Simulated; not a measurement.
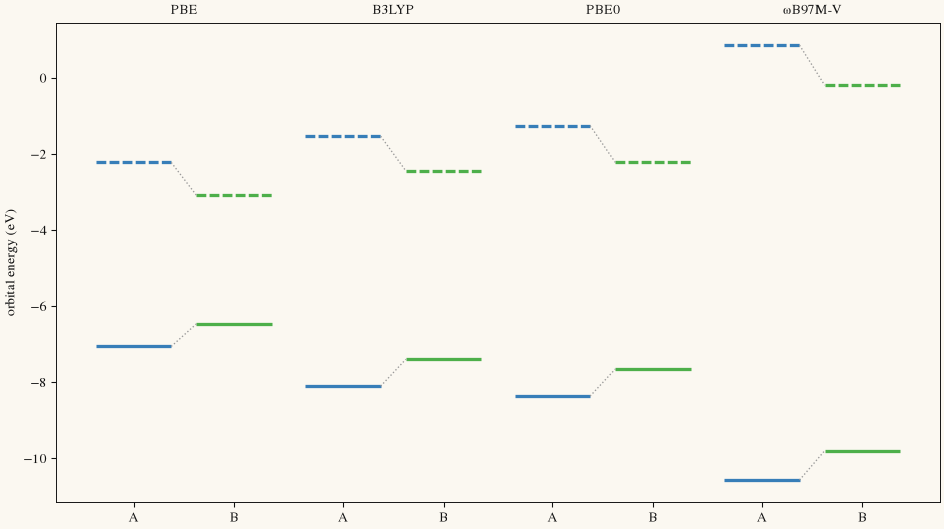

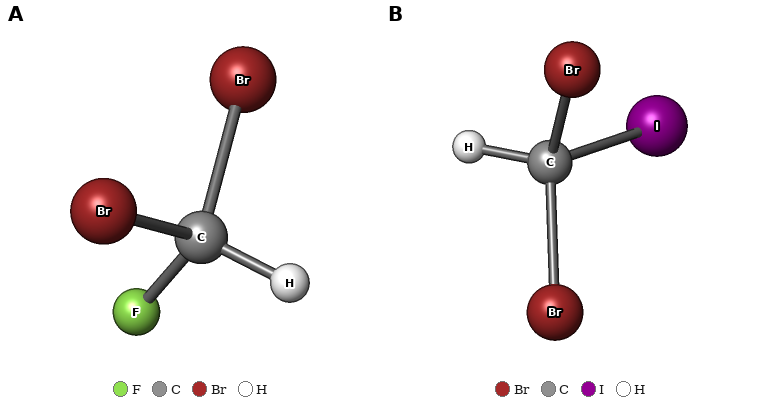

One change: A, CHBr₂F (SMILES FC(Br)Br), becomes B, CHBr₂I (SMILES BrC(Br)I). F on C is replaced by I. HOMO (solid) and LUMO (dashed) computed in def2-TZVPP at PBE0-D4/def2-TZVP geometries, both minima by their frequencies, gas phase. Empty levels above zero depend strongly on the basis.

### What does the change do to HOMO and LUMO?

PBE: the HOMO rises by 0.59 eV, the LUMO falls by 0.86 eV, and the separation goes from 4.84 to 3.38 eV. B3LYP: the HOMO rises by 0.71 eV, the LUMO falls by 0.91 eV, and the separation goes from 6.57 to 4.95 eV. PBE0: the HOMO rises by 0.71 eV, the LUMO falls by 0.97 eV, and the separation goes from 7.11 to 5.43 eV. ωB97M-V: the HOMO rises by 0.77 eV, the LUMO falls by 1.05 eV, and the separation goes from 11.43 to 9.61 eV.

### Do the functionals agree on the effect?

They agree on the direction for both levels; the HOMO shift lies between 0.59 and 0.77 eV and the LUMO shift between −1.05 and −0.86 eV, while the separations themselves differ by up to 6.6 eV between functionals.

Caveats: core potentials past krypton; spin-orbit coupling is left out, and with I it can shift these values.
